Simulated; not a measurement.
C₂H₆ClOY (SMILES C[O][Y]([CH3])[Cl])

```yaml
atoms:
  - { symbol: C, position_ang: [-1.8268, 1.6459, 0.3359] }
  - { symbol: O, position_ang: [-0.7523, 0.9213, -0.1656] }
  - { symbol: Y, position_ang: [0.8948, 0.0384, -0.8520] }
  - { symbol: C, position_ang: [1.2544, -2.0696, 0.1147] }
  - { symbol: Cl, position_ang: [2.8631, 1.2436, -1.7771] }
  - { symbol: H, position_ang: [-1.8063, 2.6841, -0.0169] }
  - { symbol: H, position_ang: [-1.8114, 1.6607, 1.4320] }
  - { symbol: H, position_ang: [-2.7782, 1.2003, 0.0221] }
  - { symbol: H, position_ang: [1.4261, -1.9857, 1.1972] }
  - { symbol: H, position_ang: [2.1336, -2.5841, -0.2949] }
  - { symbol: H, position_ang: [0.4029, -2.7548, 0.0046] }
```

Geometry: PBE0-D4/def2-TZVP; core potentials replace the inner electrons of Y.

These are results of an electronic-structure code, RKS PBE0-D4/def2-TZVPP, not measurements.

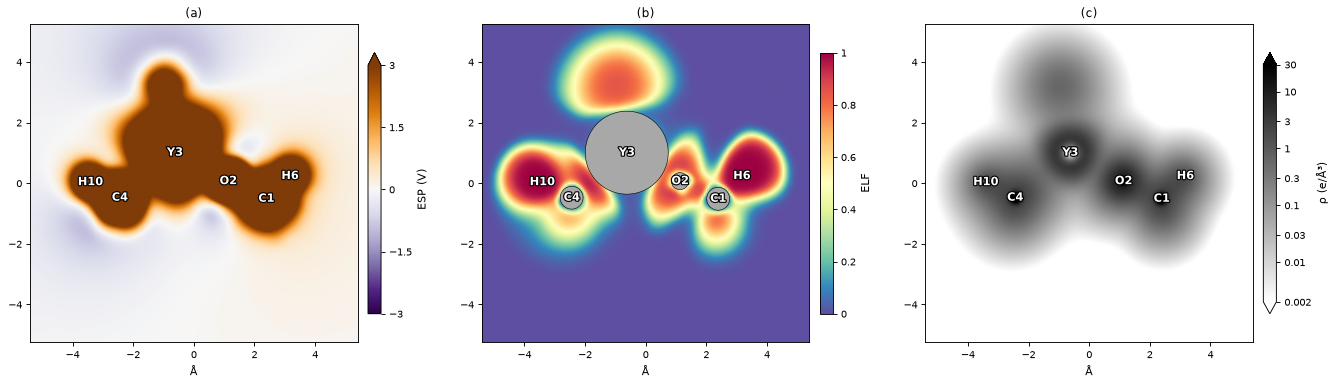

Figure 1. (a) electrostatic potential; (b) electron localisation function; (c) electron density on the plane of atoms Y3, C4 and H10. Grey discs cover the atomic cores in the ELF map.

**What does the map show?**

- The plane passes through C, O, Y and H nuclei.
- C–O (1.39 Å): ρ is about 2.1 e/Å³ halfway, with its minimum of 1.8 e/Å³ about 0.5 Å from C; the ELF peaks at about 0.85 between the atoms: a polar covalent bond.
- Y–O (1.99 Å): the density is about 0.75 e/Å³ at the midpoint; the ELF peaks at about 0.80 in the valence shell of O, 0.5 Å from its nucleus, and drops to about 0.20 between the two atoms; a largely ionic contact.
- C–Y (2.35 Å): ρ is about 0.53 e/Å³ halfway; the ELF peaks at about 0.95 in the valence shell of C, 0.7 Å from its nucleus, and is about 0.40 at the midpoint.
- C–H (1.10 Å): ρ is about 2 e/Å³ halfway; the ELF climbs to about 1 towards the hydrogen, as it does in any bond to H: a covalent bond by its length.
- In this plane, outside the dense part of the molecule, the potential is most negative (−1.0 V) near Cl5, which lies off the plane.

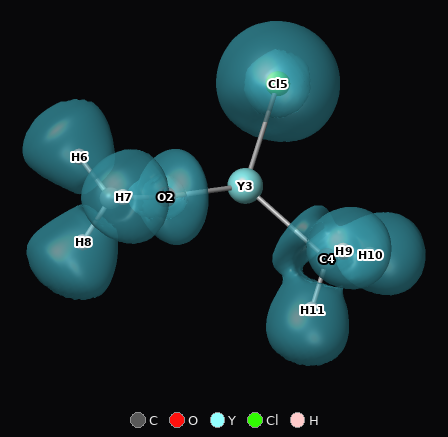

Figure 2. Isosurface of the ELF at 0.75 (cyan), seen at a tilt. Core shells and regions of very low density are left out.

**Identify the bonds, lone pairs and shells in this picture.**

The surface consists of three regions around hydrogen nuclei, one region on O in which the atom's valence shell and bonds are merged, one region wrapped around Cl (its valence shell) and one joined region spread over several atoms (C, H), in which their bonds and any lone pairs are merged.

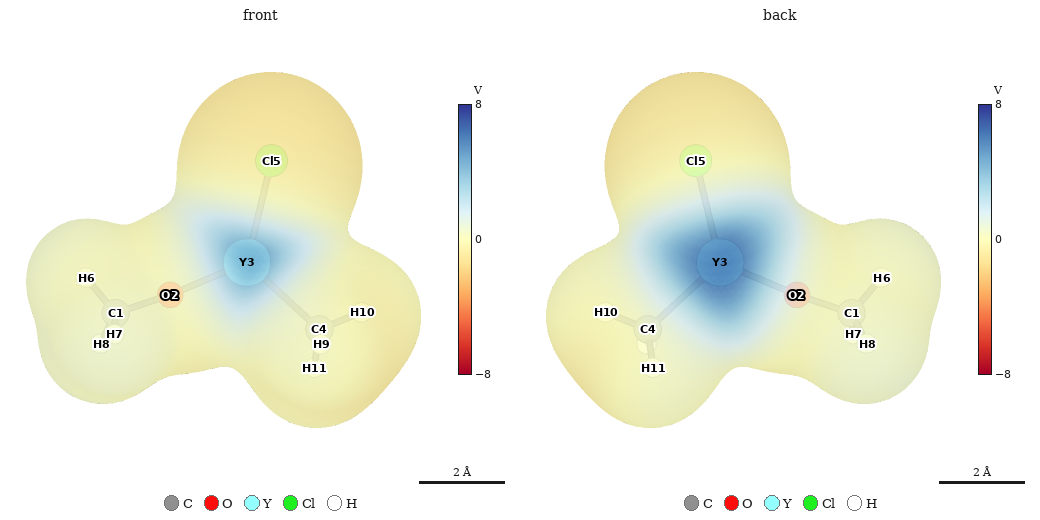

Figure 3. The molecular electrostatic potential painted on the density surface at 0.001 e/bohr³, seen from the front and from behind; the colour scale runs from red (negative) to blue (positive).

**Where is the surface potential most negative and most positive?**

The most negative region (about −1.0 V) lies over Cl5, the most positive (about +6.3 V) over Y3.

Cost: the PBE0-D4/def2-TZVPP single point behind this (11 atoms in its input) took 1.4 s (wall time) on 4 threads of AMD EPYC 9R45. Command: `dft run in.yaml --threads 4 --pin off --events-out ev --progress --plain --max-ram 10444MiB`. The host was shared with other jobs. The program was a development build.
